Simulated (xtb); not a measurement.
## Si$_{2}$NH$_{6}$OF: energy and gradient calculation

System: Si$_{2}$NH$_{6}$OF, SMILES N[Si](O)(F)[SiH3].
Method: GFN2-xTB, GBSA solvent h2o (xtb 6.7.1).

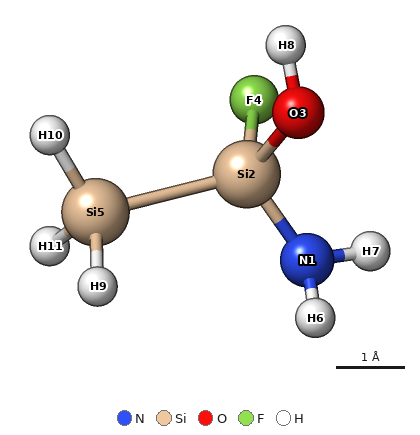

**Figure 1.** The input geometry (ball-and-stick view, seen at a tilt; atoms are numbered from 1 in the order of the input). Bond lengths as drawn: F–Si 1.74 Å, H–N 1.05 Å, H–O 1.02 Å, H–Si 1.43 to 1.51 Å, N–Si 1.60 Å, O–Si 1.76 Å and Si–Si 2.36 Å.

## Input (geo.gen)
```
11 C
 N Si O F H
   1  1     -1.39862200      1.05874700      0.13986400
   2  2     -0.48189900     -0.18145400     -0.27788600
   3  3     -1.08546900     -1.63639000      0.50103700
   4  4     -0.78413500     -0.51335000     -1.96183900
   5  2      1.81072600      0.19919100      0.13417900
   6  5     -1.42801300      1.52303000      1.07567000
   7  5     -2.38911600      1.11684100     -0.21550100
   8  5     -0.91200300     -2.51009900      0.00796500
   9  5      1.92160100      0.70497700      1.50304400
  10  5      2.53438800     -1.01728500     -0.04510600
  11  5      2.32776500      1.27333600     -0.79922100
```

Run as:
```bash
xtb geo.gen --grad --gbsa h2o --gfn 2 --cma > out.txt 2> xtb.err
```

## The program's output
```
* xtb version 6.7.1
   ID    Z sym.   atoms
    1    7 N      1
    2   14 Si     2, 5
    3    8 O      3
    4    9 F      4
    5    1 H      6-11

           -------------------------------------------------
          |                Calculation Setup                |
           -------------------------------------------------

          program call               : xtb geo.gen --grad --gbsa h2o --gfn 2 --cma
          coordinate file            : geo.gen
          omp threads                :                     1

           -------------------------------------------------
          |                 G F N 2 - x T B                 |
           -------------------------------------------------

      * Hamiltonian:
        H0-scaling (s, p, d)           1.850000    2.230000    2.230000
        zeta-weighting                 0.500000
      * Dispersion:
        s8                             2.700000
        a1                             0.520000
        a2                             5.000000
        s9                             5.000000
      * Repulsion:
        kExp                           1.500000    1.000000
        rExp                           1.000000
      * Coulomb:
        alpha                          2.000000
        third order                    shell-resolved
        anisotropic                    true
        a3                             3.000000
        a5                             4.000000
        cn-shift                       1.200000
        cn-exp                         4.000000
        max-rad                        5.000000

      * Solvation model:               GBSA
        Solvent                        h2o
        Parameter file                 internal GFN2-xTB/GBSA
        Dielectric constant                8.0200E+01
        Reference state                gsolv [1 M gas/solution]
        Free energy shift                  1.8574E-03 Eh       1.1656E+00 kcal/mol
        Temperature                        2.9815E+02 K
        Density                            1.0000E+00 kg/L
        Solvent mass                       1.8000E+01 g/mol
        Interaction kernel             Still
        Born radius scaling (c1)           1.5524E+00
        Born radii integrator          GBOBC
        Born offset                        2.4628E-02 a0       4.6540E-02 AA
        H-bond correction              true
        Ion screening                  false
        Surface tension                    1.0000E-05 Eh       1.5569E+01 dyn/cm
        Grid points                               230 per atom

          ...................................................
          :                      SETUP                      :
          :.................................................:
          :  # basis functions                  38          :
          :  # atomic orbitals                  36          :
          :  # shells                           18          :
          :  # electrons                        32          :
          :  max. iterations                   250          :
          :  Hamiltonian                  GFN2-xTB          :
          :  restarted?                      false          :
          :  GBSA solvation                   true          :
          :  PC potential                    false          :
          :  electronic temp.          300.0000000     K    :
          :  accuracy                    1.0000000          :
          :  -> integral cutoff          0.2500000E+02      :
          :  -> integral neglect         0.1000000E-07      :
          :  -> SCF convergence          0.1000000E-05 Eh   :
          :  -> wf. convergence          0.1000000E-03 e    :
          :  Broyden damping             0.4000000          :
          :  net charge                          0          :
          :  unpaired electrons                  0          :
          ...................................................

 iter      E             dE          RMSdq      gap      omega  full diag
   1    -18.3945343 -0.183945E+02  0.648E+00    5.05       0.0  T
   2    -18.4487619 -0.542276E-01  0.301E+00    4.62       1.0  T
   3    -18.4517240 -0.296211E-02  0.133E+00    4.70       1.0  T
   4    -18.4519507 -0.226686E-03  0.398E-01    4.69       1.0  T
   5    -18.4520177 -0.669649E-04  0.217E-01    4.73       1.0  T
   6    -18.4520229 -0.518966E-05  0.122E-01    4.70       1.0  T
   7    -18.4520582 -0.352920E-04  0.749E-02    4.71       1.0  T
   8    -18.4520572  0.984918E-06  0.424E-02    4.70       1.0  T
   9    -18.4520600 -0.279538E-05  0.207E-02    4.71       1.5  T
  10    -18.4520602 -0.254618E-06  0.708E-03    4.71       4.3  T
  11    -18.4520603 -0.757380E-07  0.337E-03    4.71       9.0  T
  12    -18.4520603 -0.883599E-08  0.115E-03    4.71      26.3  T
  13    -18.4520603 -0.232305E-08  0.566E-04    4.71      53.2  T
  14    -18.4520603 -0.613579E-09  0.278E-04    4.71     108.5  T

   *** convergence criteria satisfied after 14 iterations ***

         #    Occupation            Energy/Eh            Energy/eV
      -------------------------------------------------------------
         1        2.0000           -0.8225202             -22.3819
       ...           ...                  ...                  ...
        10        2.0000           -0.4817010             -13.1078
        11        2.0000           -0.4716191             -12.8334
        12        2.0000           -0.4550587             -12.3828
        13        2.0000           -0.4399614             -11.9720
        14        2.0000           -0.4331406             -11.7864
        15        2.0000           -0.4109920             -11.1837
        16        2.0000           -0.3781023             -10.2887 (HOMO)
        17                         -0.2051118              -5.5814 (LUMO)
        18                         -0.1953078              -5.3146
        19                         -0.1917217              -5.2170
        20                         -0.1483732              -4.0374
        21                         -0.1389021              -3.7797
       ...                                ...                  ...
        36                          0.9753479              26.5406
      -------------------------------------------------------------
                  HL-Gap            0.1729905 Eh            4.7073 eV
             Fermi-level           -0.2916070 Eh           -7.9350 eV

 SCC (total)                   0 d,  0 h,  0 min,  0.006 sec
 SCC setup                      ...        0 min,  0.000 sec (  3.500%)
 Dispersion                     ...        0 min,  0.000 sec (  0.612%)
 classical contributions        ...        0 min,  0.000 sec (  0.248%)
 integral evaluation            ...        0 min,  0.001 sec ( 13.991%)
 iterations                     ...        0 min,  0.003 sec ( 53.200%)
 molecular gradient             ...        0 min,  0.002 sec ( 27.492%)
 printout                       ...        0 min,  0.000 sec (  0.861%)

         :::::::::::::::::::::::::::::::::::::::::::::::::::::
         ::                     SUMMARY                     ::
         :::::::::::::::::::::::::::::::::::::::::::::::::::::
         :: total energy             -18.333118841643 Eh    ::
         :: total w/o Gsasa/hb       -18.328858011801 Eh    ::
         :: gradient norm              0.205035191952 Eh/a0 ::
         :: HOMO-LUMO gap              4.707311203614 eV    ::
         ::.................................................::
         :: SCC energy               -18.452045735644 Eh    ::
         :: -> isotropic ES            0.092062216993 Eh    ::
         :: -> anisotropic ES          0.001956875350 Eh    ::
         :: -> anisotropic XC          0.003980358902 Eh    ::
         :: -> dispersion             -0.006815866847 Eh    ::
         :: -> Gsolv                  -0.010543557657 Eh    ::
         ::    -> Gelec               -0.006282727816 Eh    ::
         ::    -> Gsasa                0.002009965795 Eh    ::
         ::    -> Ghb                 -0.008128238763 Eh    ::
         ::    -> Gshift               0.001857443127 Eh    ::
         :: repulsion energy           0.118926894001 Eh    ::
         :: add. restraining           0.000000000000 Eh    ::
         :: total charge               0.000000000000 e     ::
         :::::::::::::::::::::::::::::::::::::::::::::::::::::

           -------------------------------------------------
          |                Property Printout                |
           -------------------------------------------------

    * Orbital Energies and Occupations

         #    Occupation            Energy/Eh            Energy/eV
      -------------------------------------------------------------
         1        2.0000           -0.8225202             -22.3819
       ...           ...                  ...                  ...
         4        2.0000           -0.6358418             -17.3021
         5        2.0000           -0.5767313             -15.6937
         6        2.0000           -0.5367951             -14.6069
         7        2.0000           -0.5164085             -14.0522
         8        2.0000           -0.4994053             -13.5895
         9        2.0000           -0.4872791             -13.2595
        10        2.0000           -0.4817010             -13.1078
        11        2.0000           -0.4716191             -12.8334
        12        2.0000           -0.4550587             -12.3828
        13        2.0000           -0.4399614             -11.9720
        14        2.0000           -0.4331406             -11.7864
        15        2.0000           -0.4109920             -11.1837
        16        2.0000           -0.3781023             -10.2887 (HOMO)
        17                         -0.2051118              -5.5814 (LUMO)
        18                         -0.1953078              -5.3146
        19                         -0.1917217              -5.2170
        20                         -0.1483732              -4.0374
        21                         -0.1389021              -3.7797
        22                         -0.0852562              -2.3199
        23                         -0.0624047              -1.6981
        24                         -0.0578275              -1.5736
        25                          0.0156451               0.4257
        26                          0.0475885               1.2949
        27                          0.0570603               1.5527
       ...                                ...                  ...
        36                          0.9753479              26.5406
      -------------------------------------------------------------
                  HL-Gap            0.1729905 Eh            4.7073 eV
             Fermi-level           -0.2916070 Eh           -7.9350 eV

     #   Z          covCN         q      C6AA      α(0)
     1   7 N        2.536    -0.403    30.503     8.202
     2  14 Si       3.211     0.546   135.811    24.413
     3   8 O        1.556    -0.570    24.530     6.682
     4   9 F        0.699    -0.398    13.512     4.340
     5  14 Si       3.669     0.393   100.028    19.166
     6   1 H        0.858     0.204     1.084     1.631
     7   1 H        0.858     0.203     1.092     1.637
     8   1 H        0.795     0.335     0.626     1.244
     9   1 H        0.918    -0.100     5.576     3.693
    10   1 H        0.926    -0.089     5.190     3.563
    11   1 H        0.900    -0.121     6.373     3.950

 Mol. C6AA /au·bohr⁶  :       2034.353107
 Mol. C8AA /au·bohr⁸  :      76918.340915
 Mol. α(0) /au        :         78.521802

Wiberg/Mayer (AO) data.
largest (>0.10) Wiberg bond orders for each atom

 ---------------------------------------------------------------------------
     #   Z sym  total        # sym  WBO       # sym  WBO       # sym  WBO
 ---------------------------------------------------------------------------
     1   7 N    3.246 --     2 Si   1.259     6 H    0.939     7 H    0.927
     2  14 Si   4.117 --     1 N    1.259     3 O    1.067     4 F    0.896
                             5 Si   0.769
     3   8 O    2.052 --     2 Si   1.067     8 H    0.866
     4   9 F    0.998 --     2 Si   0.896
     5  14 Si   3.585 --     9 H    0.904    10 H    0.903    11 H    0.897
                             2 Si   0.769
     6   1 H    0.958 --     1 N    0.939
     7   1 H    0.958 --     1 N    0.927
     8   1 H    0.888 --     3 O    0.866
     9   1 H    0.990 --     5 Si   0.904
    10   1 H    0.991 --     5 Si   0.903
    11   1 H    0.985 --     5 Si   0.897
 ---------------------------------------------------------------------------

Topologies differ in total number of bonds
Writing topology from bond orders to xtbtopo.mol

molecular dipole:
                 x           y           z       tot (Debye)
 q only:        0.754       0.729       0.076
   full:        0.495       0.754       0.172       2.333
molecular quadrupole (traceless):
                xx          xy          yy          xz          yz          zz
 q only:       -3.191      -4.430       2.001      -0.309      -7.006       1.191
  q+dip:       -3.362      -4.591       2.946      -0.556      -8.257       0.416
   full:       -2.994      -4.476       2.922      -0.305      -8.355       0.072

           -------------------------------------------------
          | TOTAL ENERGY              -18.333118841643 Eh   |
          | GRADIENT NORM               0.205035191952 Eh/α |
          | HOMO-LUMO GAP               4.707311203614 eV   |
           -------------------------------------------------

------------------------------------------------------------------------
------------------------------------------------------------------------
 total:
 *  cpu-time:     0 d,  0 h,  0 min,  0.012 sec
 * ratio c/w:     0.999 speedup
 SCF:
 *  cpu-time:     0 d,  0 h,  0 min,  0.006 sec
 * ratio c/w:     0.997 speedup
```

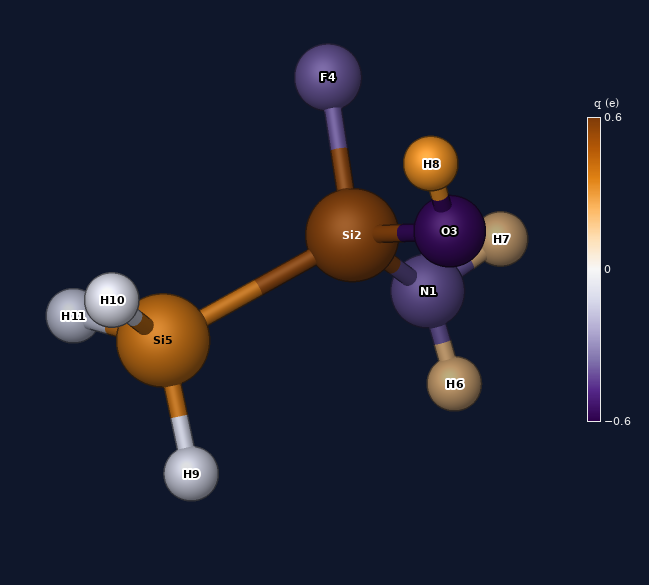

**Figure 2.** Mulliken charges, as the colour of each atom (ball-and-stick view, seen at a tilt; atoms are numbered from 1 in the order of the input). By element: N −0.40, Si +0.39 to +0.55, O −0.57, F −0.40 and H −0.12 to +0.34 e.

## Key numbers

| quantity | value |
| --- | --- |
| outcome | converged |
| electrons treated | 32 |
| total energy | −18.333119 hartree |
| dispersion energy | −0.006816 hartree |
| solvation energy | −0.010544 hartree |
| basis functions | 38 |
| largest force | 6.886 eV/Å |
| HOMO | −10.29 eV |
| LUMO | −5.58 eV |
| dipole moment | 2.33 D |
| hardware | 1 thread of Intel Xeon (Granite Rapids), 176 GiB of memory available, shared host |
| peak memory | 0.068 GiB |
